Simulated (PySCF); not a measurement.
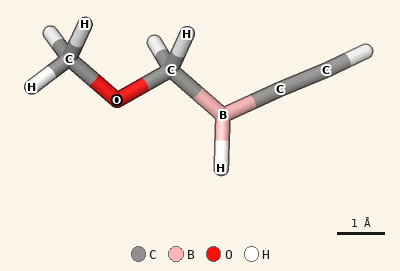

Starting structure of C4H7BO. The picture is a stick view, seen at a tilt.

The start comes from GFN2-xTB. Its atoms were then displaced at random by about 0.01 Å.

These are results of PBE0-D3(BJ)/def2-SVP geometry optimisation, gas phase in PySCF 2.14.0, density-fitted response routines, not measurements.

```xyz
13

C     3.4638    0.9522   -0.0774
C     2.4653    0.2710   -0.2120
B     1.2536   -0.6143   -0.3936
C    -0.1282    0.0197   -0.1833
O    -1.2187   -0.9005   -0.4474
C    -2.4900   -0.3298   -0.2496
H     4.3013    1.5882    0.0303
H     1.4179   -1.7330   -0.6693
H    -0.2857    0.9152   -0.8009
H    -0.2515    0.3962    0.8650
H    -3.2201   -1.1158   -0.4703
H    -2.6236   -0.0014    0.7971
H    -2.6782    0.5355   -0.9214
```

Q: Predict the outcome.

A: Over 5 geometry steps the energy falls by 3.09 kcal/mol. H7 moves most after the best rigid fit: 0.060 Å. By element the largest moves are H 0.060 Å, C 0.055 Å, B 0.025 Å, O 0.017 Å. Near-neighbour distances that change, for instance: C4–O5 1.451 → 1.395 Å, B3–H8 1.164 → 1.208 Å, B3–C4 1.535 → 1.563 Å, C1–H7 1.057 → 1.076 Å. Bond angles that change, for instance: B3–C4–H9 112.9° → 108.4°, O5–C4–H10 107.5° → 111.8°, B3–C4–H10 111.5° → 107.3°. The run took 30 s on 1 thread of Arm Neoverse V1 (shared host).

Final geometry:

```xyz
13

C     3.4653    0.9677   -0.0603
C     2.4721    0.2761   -0.2116
B     1.2416   -0.5941   -0.4010
C    -0.1812    0.0200   -0.1996
O    -1.2132   -0.8868   -0.4392
C    -2.4809   -0.3505   -0.2384
H     4.3425    1.5762    0.0720
H     1.3776   -1.7566   -0.6981
H    -0.2677    0.9288   -0.8417
H    -0.2219    0.4301    0.8389
H    -3.2212   -1.1359   -0.4470
H    -2.6252   -0.0007    0.8044
H    -2.6821    0.5085   -0.9110
```

The end point in the same view:

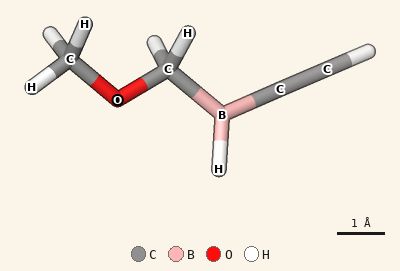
